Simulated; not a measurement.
**Single-point calculation of AuBr3**

AuBr3 (R3m, 4 atoms in the cell), computed with DFT PBE, scalar-relativistic, plane waves, PAW, no spin polarisation.

The structure was made by a generator, so it may or may not be a known phase. Figures and captions count atoms from 1; the log counts them from 0 in places.

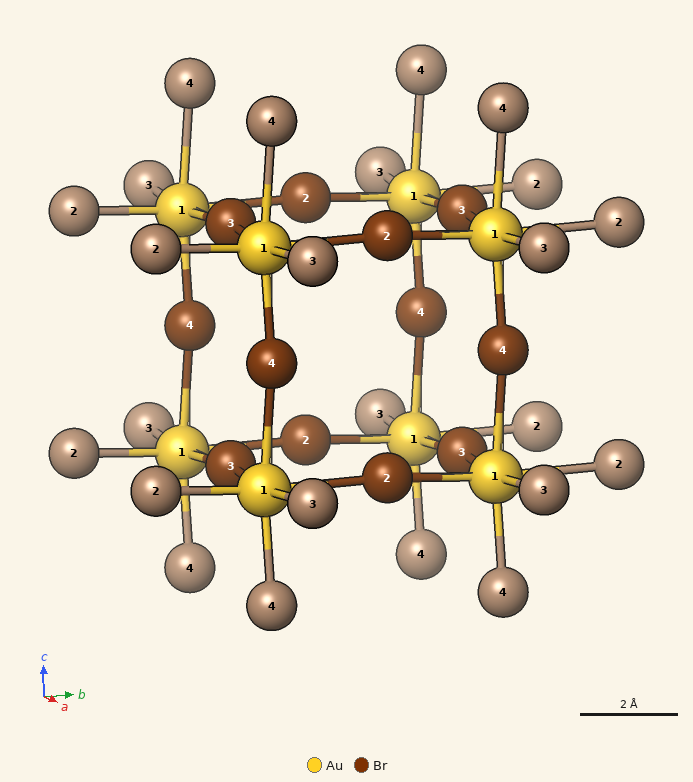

Fig. 1: The input geometry (ball-and-stick view of the cell of the calculation, seen slightly off an axis; neighbours outside the cell are drawn fainter; atoms are numbered from 1 in the order of the input). An atom can appear more than once, as a periodic image.

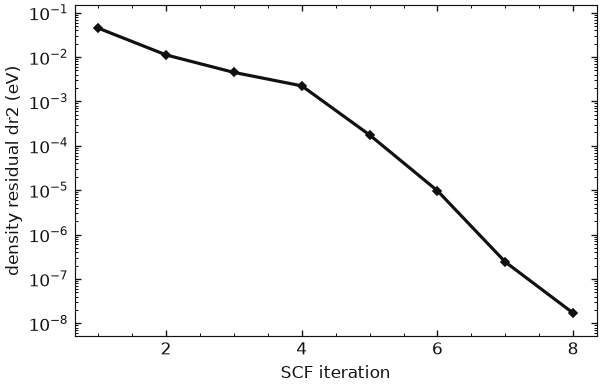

Fig. 2: Convergence of the self-consistent field: density residual dr2 against the SCF iteration. The residual falls at every step.

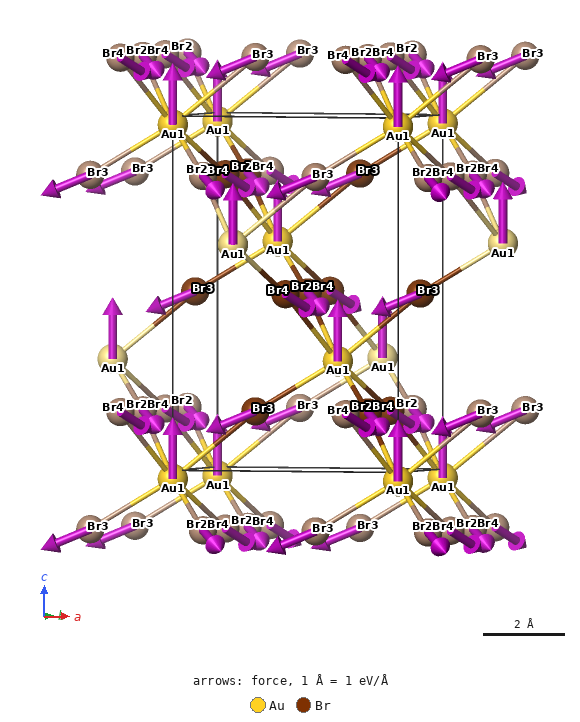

Fig. 3: Forces on the atoms as pink arrows (ball-and-stick view of the cell 3 times as large as that of the calculation, set on its symmetry axes, seen at an oblique angle; neighbours outside the cell are drawn fainter; atoms are numbered from 1 in the order of the input). The largest act on Au1 (1.54 eV/Å); all 3 Br atoms (1.36 eV/Å). The geometry is not a stationary point of this energy.

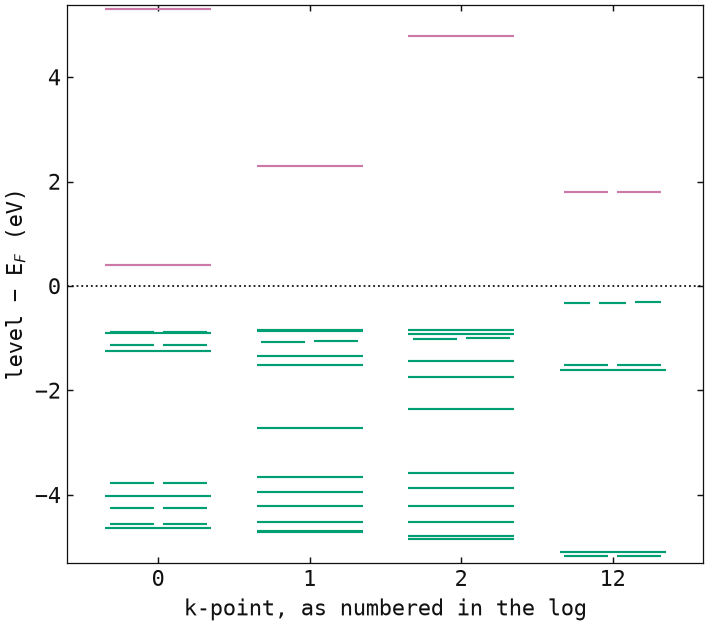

Fig. 4: Kohn–Sham levels near the Fermi level (dotted) at the few k-points that the log prints; levels within 0.02 eV of each other stand side by side. The system is metallic on the full mesh.

These pictures come from the run below.

## Input file
```yaml
crystal:
  lattice:
    - [3.60624458, 2.08206628, 2.94448637]
    - [-3.60624458, 2.08206628, 2.94448637]
    - [0.0, -4.16413256, 2.94448637]
  atoms:
    - { symbol: Au, position: [0.97526625, 0.97526625, 0.97526625] }
    - { symbol: Br, position: [0.0, 0.5, 0.0] }
    - { symbol: Br, position: [0.5, 0.0, 0.0] }
    - { symbol: Br, position: [0.0, 0.0, 0.5] }
basis:
  ecutwfc: 420
kpoints:
  mp_grid: { grid: [4, 4, 4] }
hamiltonian:
  xc: pbe
scf:
  occupations: { method: gaussian, width: 0.1 }
  lower_state_search: "off"
output:
  forces: true
  stress: true
  eigenvalues: true
```

Launch command:
```bash
dft run input.yaml --threads 1 --pin off --max-ram 2560MiB --backend cpu --events-out ev --progress --plain --runs-dir out
```

## What the program printed
```
Engine: dft, x86_64-unknown-linux-gnu
Pseudopotentials: kind: paw
Pseudopotential: Au, paw, valence charge 19, recommended cutoff 420 eV (normal), Au.paw
Pseudopotential: Br, paw, valence charge 7, recommended cutoff 420 eV (normal), Br.paw
Functional definition: PBE
  parameter kappa = 0.804
  parameter beta = 0.06672455060314922
  exchange = pbe_x(kappa = kappa, mu = beta*pi^2/3)
  correlation = pbe_c(beta = beta)
Crystal: 4 atoms, lattice volume = 132.651 Å³
Basis set: ecut = 420 eV, 2553 PW (Γ), exchange–correlation on 72×72×72 points (8 copies of the dense FFT grid, shifted against one another)
Bands: 24, of which v1, the nominal top of the filled ones, is band 20 counted from 1 (19 counted from 0)
Symmetry: 6 space group operations
Space group: R3m (ITA 160), of the structure as read, at distance tolerance 5.1e-5 Å
k-points: 13 of 64 (time reversal used)
Non-local potential: Au, projectors of the file, l = 0: 3, l = 1: 2, l = 2: 2, l = 3: 1
Non-local potential: Br, projectors of the file, l = 0: 2, l = 1: 2, l = 2: 2
PAW form: soft (Blöchl's): semilocal exchange-correlation on the pseudo side does not see the compensation charge
PAW one-centre angular grid: Au, 590 points (default); XC on 64 Gauss nodes
PAW one-centre angular grid: Br, 110 points (default); XC on 64 Gauss nodes
Initial density: superposition of atomic densities (neutral atoms: chi_scale 0, normalization atom), corrected by the library's trained network
Initial wavefunctions: pseudopotential atomic-orbital guess
Functional: x = pbe(κ = 0.804, μ = 0.2195149727645171), c = pbe(β = 0.06672455060314922)
SCF iter   1: F=—  HF=-21498.232831 eV  |F-HF|=—  |Δ(HF+E_count)|=         —  Δρ=4.96e-3  dr2=4.50e-2  ethr=1.77e-3  ⟨swp⟩=7.3  Hψ=1666  notcnv=0
preconditioner: auto → LDOS  [metal: Δε(μ)=0.084 eV  Ē_g=10.175 eV  σ=0.100 eV  W_gap=0.44  n_scr=26 (ndim 8)  ℏωp=18.2 eV  f_vac=0.217  D(μ)=4.74/eV (n_scr^D=32)  β→1.0]
SCF iter   2: F=—  HF=-21498.228450 eV  |F-HF|=—  |Δ(HF+E_count)|=   4.38e-3  Δρ=2.94e-3  dr2=1.12e-2  ethr=1.13e-4  ⟨swp⟩=2.2  Hψ=666  notcnv=0
SCF iter   3: F=—  HF=-21498.226584 eV  |F-HF|=—  |Δ(HF+E_count)|=   1.87e-3  Δρ=1.37e-3  dr2=4.52e-3  ethr=2.80e-5  ⟨swp⟩=2.4  Hψ=532  notcnv=0
SCF iter   4: F=—  HF=-21498.226201 eV  |F-HF|=—  |Δ(HF+E_count)|=   3.84e-4  Δρ=1.07e-3  dr2=2.25e-3  ethr=1.13e-5  ⟨swp⟩=2.1  Hψ=474  notcnv=0
SCF iter   5: F=—  HF=-21498.225689 eV  |F-HF|=—  |Δ(HF+E_count)|=   5.12e-4  Δρ=2.82e-4  dr2=1.76e-4  ethr=5.64e-6  ⟨swp⟩=2.8  Hψ=506  notcnv=0
SCF iter   6: F=—  HF=-21498.225654 eV  |F-HF|=—  |Δ(HF+E_count)|=   3.47e-5  Δρ=6.68e-5  dr2=9.71e-6  ethr=4.39e-7  ⟨swp⟩=2.2  Hψ=502  notcnv=0
SCF iter   7: F=—  HF=-21498.225582 eV  |F-HF|=—  |Δ(HF+E_count)|=   7.19e-5  Δρ=1.64e-5  dr2=2.41e-7  ethr=2.43e-8  ⟨swp⟩=2.2  Hψ=492  notcnv=0
SCF iter   8: F=-21498.225582 eV  HF=-21498.225582 eV  |F-HF|=1.71e-8  |Δ(HF+E_count)|=   1.52e-7  Δρ=4.72e-6  dr2=1.70e-8  ethr=2.50e-10  ⟨swp⟩=8.1  Hψ=1508  notcnv=0
SCF 1 converged in 8 iterations: F = -21498.225582 eV  dr2 = 1.70e-8
  greatest PAW one-centre occupation: 1.000 electrons in one spin orbital (limit 2), on the Au atom at site 0 (counted from 0), in its partial waves of l = 0
SCF converged after 8 iterations
Free energy (F): -21498.225582 eV
Harris-Foulkes:  -21498.225582 eV  (|F-HF|=1.71e-8)
Internal energy: -21498.203098 eV  (E = F + TS)
E sigma→0 (E₀):  -21498.214340 eV
Entropy (-TS):   -0.022484 eV (-5.621 meV/atom)
Fermi energy:    3.175141 eV
--- Per-component energies (eV) ---
  E_band       = -598.011177
  E_kinetic    = 1004.073924
  E_local      = -4974.437393  (includes V_loc(G=0)·N_el)
  E_nonlocal   = 285.624568
  E_hartree    = 2033.034804
  E_xc         = -1019.157358
  E_vxc        = -583.052497  (∫ρ·V_xc dr)
  E_paw        = -16446.937021  (= ΣΔE_a)
  E_vpaw       = -396.290169  (= ΣTr[D̂ρ^β])
  E_aug_tail   = 0.001368  (compensation charges beyond the density's cutoff)
  E_ewald      = -2380.405990
  E_smearing   = -0.022484  (= −TS)
  E_closure    = 0.000000  (closes the sum)
  Σ components = -21498.225582   (vs F -21498.225582, Δ=0.00e0)
--- Forces (eV/Å), atoms counted from 1 ---
  atom   1  Au     0.00000000    -0.00000000     1.54487137
  atom   2  Br     1.08622488    -0.62713223    -0.51495464
  atom   3  Br    -1.08622488    -0.62713223    -0.51495464
  atom   4  Br    -0.00000000     1.25426446    -0.51495464
  max |Σ_I F_I| component: 7.44e-6 eV/Å
--- Stress (GPa, compression-positive) ---
        5.906647      -0.000000      -0.000000
       -0.000000       5.906647      -0.000000
       -0.000000      -0.000000       4.968298
  P = ⅓ Tr σ = 5.5939 GPa (55.939 kbar)
--- Band table (eV; the first three rows and the last of 13) ---
  k-point 0: bands = ["-102.8052", "-54.2623", "-54.2623", "-54.2277", "-11.9127", "-11.0330", "-11.0330", "-1.4662", "-1.3812", "-1.3812", "-1.0862", "-1.0862", "-0.8567", "-0.5956", "-0.5956", "1.9291", "2.0409", "2.0409", "2.2724", "2.2928", "2.2928", "3.5769", "8.4701", "11.2796"]
  k-point 1: bands = ["-102.8052", "-54.2623", "-54.2623", "-54.2277", "-11.7892", "-11.0567", "-11.0298", "-2.7265", "-1.5433", "-1.5179", "-1.3367", "-1.0475", "-0.7675", "-0.4899", "0.4628", "1.6532", "1.8400", "2.0990", "2.1158", "2.3097", "2.3323", "5.4698", "9.1455", "11.2823"]
  k-point 2: bands = ["-102.8052", "-54.2623", "-54.2623", "-54.2277", "-11.6445", "-11.0960", "-11.0266", "-3.5057", "-1.6616", "-1.6200", "-1.3527", "-1.0325", "-0.7002", "-0.4044", "0.8215", "1.4380", "1.7415", "2.1658", "2.1697", "2.2516", "2.3287", "7.9617", "10.2884", "10.5454"]
  k-point 12: bands = ["-102.8052", "-54.2622", "-54.2622", "-54.2277", "-11.0778", "-11.0721", "-11.0721", "-4.0591", "-3.3225", "-3.3225", "-1.9944", "-1.9944", "-1.9266", "1.5652", "1.6531", "1.6531", "2.8489", "2.8489", "2.8660", "4.9802", "4.9802", "9.1976", "9.2648", "9.3549"]
```

## Summary

| quantity | value |
| --- | --- |
| outcome | converged |
| space group (tolerance 0.01 Å) | R3m (160) |
| electrons treated | 40 |
| free energy | −21498.2256 eV |
| Fermi energy | 3.175 eV |
| gap on the k-point mesh | none (metallic) |
| pressure | 5.59 GPa |
| largest force (length of the vector) | 1.545 eV/Å |
| hardware | 1 thread of Intel Xeon @ 2.50GHz (Skylake/Cascade Lake), 189 GiB of memory available, shared host |
| wall time | 7.7 s |
| peak memory | 0.35 GiB |

Spin–orbit coupling is left out, which matters for Au. The cell is under a pressure of 5.6 GPa at this level, so it is not at its equilibrium volume.
